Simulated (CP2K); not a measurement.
# B2HBrF2 (SMILES FB(F)BBr): a chain of runs

We compute a geometry optimisation (GFN1-xTB), then molecular dynamics (GFN1-xTB) of B2HBrF2. 

Program for the calculation: CP2K 2026.2.

2 further runs of the same task are left out: 2 set aside as unsound or not needed.

## Step 1: Starting point

B2HBrF2 has 6 atoms, charge 0, and is taken as a singlet. As SMILES, `FB(F)BBr`. The coordinates come from a GFN2-xTB relaxation. The run starts from this shape.

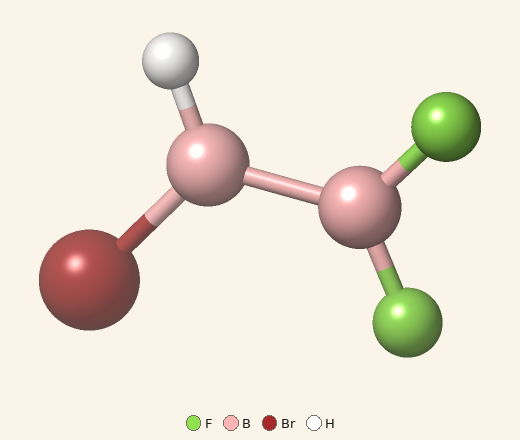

Viewed from a chosen angle; fluorine green, boron pink, bromine red, hydrogen white.

## Step 2: A geometry optimisation at GFN1-xTB (run 1)

File mol.inp:

```
&GLOBAL
 PROJECT_NAME mol
 RUN_TYPE GEO_OPT
 PRINT_LEVEL LOW
&END GLOBAL

&MOTION
 &GEO_OPT
  OPTIMIZER LBFGS
  MAX_ITER 100
  MAX_FORCE 4.5E-04
  RMS_FORCE 3.0E-04
 &END GEO_OPT
 &PRINT
  &TRAJECTORY
   &EACH
    GEO_OPT 1
   &END EACH
  &END TRAJECTORY
  &FORCES ON
   &EACH
    GEO_OPT 1
   &END EACH
  &END FORCES
  &RESTART OFF
  &END RESTART
  &RESTART_HISTORY OFF
  &END RESTART_HISTORY
 &END PRINT
&END MOTION

&FORCE_EVAL
 METHOD Quickstep
 &DFT
  &QS
   METHOD XTB
   EPS_DEFAULT 1.0E-10
   &XTB
    GFN_TYPE TBLITE
    &TBLITE
     METHOD GFN1
    &END TBLITE
    CHECK_ATOMIC_CHARGES F
   &END XTB
  &END QS
  &POISSON
   PERIODIC NONE
   POISSON_SOLVER ANALYTIC
  &END POISSON
  &SCF
   SCF_GUESS ATOMIC
   EPS_SCF 1.0E-07
   MAX_SCF 150
   ADDED_MOS 8
   &DIAGONALIZATION
    ALGORITHM STANDARD
   &END DIAGONALIZATION
   &MIXING
    METHOD DIRECT_P_MIXING
    ALPHA 0.4
   &END MIXING
  &END SCF
  &PRINT
   &MOMENTS
    PERIODIC F
    REFERENCE COM
    MAX_MOMENT 1
   &END MOMENTS
   &MULLIKEN OFF
   &END MULLIKEN
   &HIRSHFELD OFF
   &END HIRSHFELD
  &END PRINT
 &END DFT
 &SUBSYS
  &CELL
   ABC 10.6 11.8 9.3
   PERIODIC NONE
  &END CELL
  &COORD
   UNIT bohr
   F      1.5671688    -3.3358201     0.7749389
   B     -0.1657101    -1.5473266     0.5432207
   F     -2.4135204    -2.3511028     1.2802894
   B      0.4816912     1.3866810    -0.5593022
   Br    -1.9922816     3.8483706    -0.8620364
   H      2.5226521     1.9991980    -1.1771104
  &END COORD
  &TOPOLOGY
   &CENTER_COORDINATES
   &END CENTER_COORDINATES
  &END TOPOLOGY
 &END SUBSYS
&END FORCE_EVAL
```

Command:

```console
OMP_NUM_THREADS=1 cp2k.psmp -i mol.inp > mol.out 2>&1
```

Log:

```text
CP2K| version string:                                       CP2K version 2026.2
[...]
 GLOBAL| Method name                                                        CP2K
[...]
 GLOBAL| Run type                                                        GEO_OPT
[...]
                             - Atoms:                                          6
[...]
                             - Spherical basis functions:                     27
[...]
 Number of electrons:                                                         28
[...]
  *** SCF run converged in    15 steps ***
[...]
 ENERGY| Total FORCE_EVAL ( QS ) energy [hartree]            -17.600932365457361
[...]
 OPT| Step number                                                              1
[...]
 OPT| Total energy [hartree]                                      -17.6049950175
[...]
 OPT| Step number                                                              8
[...]
 OPT| Total energy [hartree]                                      -17.6058766230
[...]
 OPT| Step number                                                              9
[...]
 OPT| Total energy [hartree]                                      -17.6058783342
[...]
 ***                    GEOMETRY OPTIMIZATION COMPLETED                      ***
[...]
  *** SCF run converged in     1 steps ***
[...]
  Fermi energy:                                                -0.37646114088261
[...]
 TB_DIPOLE| Moment [Debye]          0.57926239       1.61098199      -0.65220251
 TB_DIPOLE| Derivative [a.u.]       0.00000000       0.00000000       0.00000000
 ENERGY| Total FORCE_EVAL ( QS ) energy [hartree]            -17.605878334169375
[...]
```

Run time: 1.5 s. Hardware: 1 thread of AMD EPYC 7R43 (Zen 3), shared host; peak memory 0.19 GiB.

The path in brief:

| step | energy from the first frame kept (eV) | largest force (eV/Å) |
| --- | --- | --- |
| 1 | 0.0000 | 0.8722 |
| 2 | -0.0140 | 0.2621 |
| 3 | -0.0175 | 0.1715 |
| 4 | -0.0203 | 0.1484 |
| 5 | -0.0227 | 0.1094 |
| 6 | -0.0231 | 0.2080 |
| 7 | -0.0239 | 0.0609 |
| 8 | -0.0240 | 0.0241 |
| 9 | -0.0240 | 0.0206 |
| 10 | -0.0240 | 0.0206 |

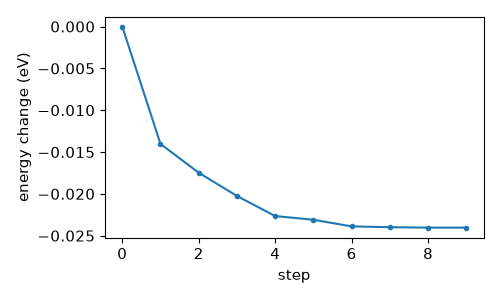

Energy along the run.

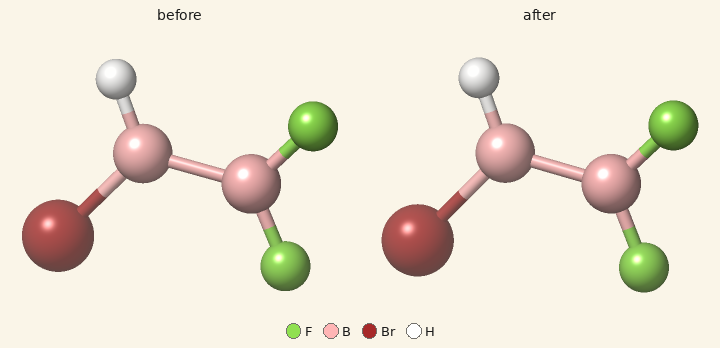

Before and after, at one scale.

After the run. Bond lengths: F1–B2 1.337 Å, B2–F3 1.335 Å, B2–B4 1.657 Å, B4–Br5 1.941 Å, B4–H6 1.185 Å. Angles: F1–B2–F3 112.9°, F1–B2–B4 122.4°, F3–B2–B4 124.6°, B2–B4–Br5 120.8°, B2–B4–H6 122.5°, Br5–B4–H6 116.7°.

## Step 3: A short trajectory at GFN1-xTB (NVE dynamics) (run 2)

File job.inp:

```
&FORCE_EVAL
    METHOD QS
    &DFT
        &QS
            METHOD XTB
            EPS_DEFAULT 1.0E-10
            &XTB
                GFN_TYPE TBLITE
                &TBLITE
                    METHOD GFN1
                &END TBLITE
                CHECK_ATOMIC_CHARGES F
            &END XTB
        &END QS
        &POISSON
            PERIODIC NONE
            POISSON_SOLVER ANALYTIC
        &END POISSON
        &SCF
            SCF_GUESS ATOMIC
            EPS_SCF 1.0E-07
            MAX_SCF 150
            ADDED_MOS 8
            &DIAGONALIZATION
                ALGORITHM STANDARD
            &END DIAGONALIZATION
            &MIXING
                METHOD DIRECT_P_MIXING
                ALPHA 0.4
            &END MIXING
        &END SCF
        &PRINT
            &MOMENTS
                PERIODIC F
                REFERENCE COM
                MAX_MOMENT 1
            &END MOMENTS
            &MULLIKEN OFF
            &END MULLIKEN
            &HIRSHFELD OFF
            &END HIRSHFELD
        &END PRINT
    &END DFT
    &SUBSYS
        &CELL
            ABC 10.7 11.8 9.3
            PERIODIC NONE
        &END CELL
        &COORD
            UNIT bohr
            F     11.5676845     7.5626594     9.4994869
            B      9.8123235     9.3643734     9.2709831
            F      7.5202747     8.6015760    10.0011374
            B     10.4741680    12.2266830     8.1892586
            Br     7.8523525    14.7744911     7.8858271
            H     12.5390944    12.8288726     7.5671305
        &END COORD
        &TOPOLOGY
            &CENTER_COORDINATES
            &END CENTER_COORDINATES
        &END TOPOLOGY
    &END SUBSYS
&END FORCE_EVAL

&MOTION
    &MD
        ENSEMBLE NVE
        STEPS 80
        TIMESTEP 0.5
        TEMPERATURE 300
    &END MD
    &PRINT
        &TRAJECTORY
            &EACH
                MD 1
            &END EACH
        &END TRAJECTORY
        &FORCES ON
            &EACH
                MD 1
            &END EACH
        &END FORCES
        &RESTART OFF
        &END RESTART
        &RESTART_HISTORY OFF
        &END RESTART_HISTORY
    &END PRINT
&END MOTION

&GLOBAL
    PROJECT_NAME job
    RUN_TYPE MD
    PRINT_LEVEL LOW
    SEED 586
&END GLOBAL
```

Command:

```console
OMP_NUM_THREADS=1 cp2k.psmp -i job.inp -o job.out
```

Log:

```text
CP2K| version string:                                       CP2K version 2026.2
[...]
 GLOBAL| Method name                                                        CP2K
[...]
 GLOBAL| Run type                                                             MD
[...]
                             - Atoms:                                          6
[...]
                             - Spherical basis functions:                     27
[...]
 Number of electrons:                                                         28
[...]
  *** SCF run converged in    16 steps ***
[...]
 ENERGY| Total FORCE_EVAL ( QS ) energy [hartree]            -17.605878334165130
[...]
 MD| Step number                                                               1
[...]
  *** SCF run converged in     8 steps ***
[...]
  Fermi energy:                                                -0.37765963803730
[...]
 TB_DIPOLE| Moment [Debye]          0.54110136       1.64393299      -0.71864083
 TB_DIPOLE| Derivative [a.u.]       0.00029391       0.00002812       0.00026569
 ENERGY| Total FORCE_EVAL ( QS ) energy [hartree]            -17.604911250437542
[...]
 MD| Temperature [K]                             249.190575           156.937820
[...]
```

Wall time 3.9 s (1 thread of AMD EPYC 7R43 (Zen 3), shared host); peak memory 0.19 GiB.

Steps, from the record of the run:

| step | potential energy change (eV) | largest force (eV/Å) | temperature (K) |
| --- | --- | --- | --- |
| 0 | 0.0000 | 0.0206 | 300 |
| 4 | 0.0165 | 0.9752 | 268 |
| 8 | 0.0469 | 1.8148 | 210 |
| 12 | 0.0701 | 2.2291 | 165 |
| 16 | 0.0785 | 2.0658 | 149 |
| 20 | 0.0680 | 1.4490 | 169 |
| 24 | 0.0550 | 0.7932 | 194 |
| 28 | 0.0650 | 0.8811 | 174 |
| 32 | 0.0926 | 1.4299 | 121 |
| 36 | 0.1144 | 1.8602 | 79 |
| 40 | 0.1269 | 2.0320 | 55 |
| 44 | 0.1241 | 1.8928 | 60 |
| 48 | 0.0998 | 1.4568 | 107 |
| 52 | 0.0738 | 0.8722 | 157 |
| 56 | 0.0688 | 0.8596 | 167 |
| 60 | 0.0764 | 1.4528 | 152 |
| 64 | 0.0851 | 2.0480 | 136 |
| 68 | 0.0889 | 2.2283 | 128 |
| 72 | 0.0726 | 1.9086 | 160 |
| 76 | 0.0419 | 1.2307 | 219 |
| 80 | 0.0263 | 0.7590 | 249 |

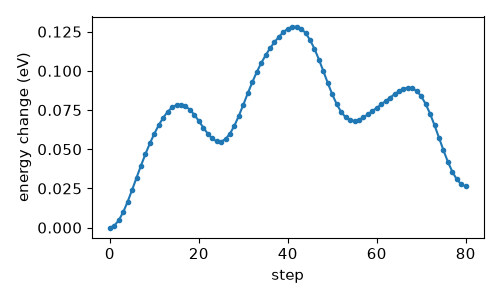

Energy along the run.

## Step 4: Summary of results

| quantity | value |
| --- | --- |
| run 1, GFN1-xTB: total energy at the end | -17.60588 Eh |
| run 1, GFN1-xTB: dipole moment (from atomic charges alone) | 1.83 D |
| run 2, GFN1-xTB: potential energy of the last frame | -17.60491 Eh |

In words: The dipole (run 1, GFN1-xTB) comes from point charges on the atoms alone, without atomic dipoles, so it is partial. The optimisation (run 1, GFN1-xTB) took 9 steps and changed the energy by -0.135 eV. The run spans only 40 fs, so it is not equilibrated: the temperature averages 144 K over its second half, against 300 K at the start, as kinetic energy flows into the vibrations of a start near a minimum.
